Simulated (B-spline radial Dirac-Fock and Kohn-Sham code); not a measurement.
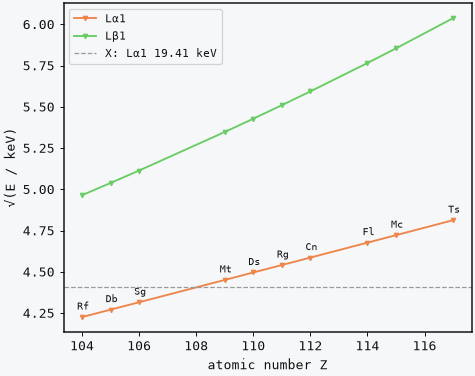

A Moseley plot: square roots of X-ray line energies of free neutral atoms against atomic number. Method: Dirac–Fock ΔSCF (average of configuration, Fermi nucleus, Breit and QED terms, no correlation) (computed with a B-spline radial code).

> The dashed line marks the Lα1 energy of an element X that is left out of the plot. Which element is it?

Hassium, Z = 108: Lα1 = 19.41 keV falls between Sg (18.62 keV) and Mt (19.81 keV), and √E is nearly linear in Z.
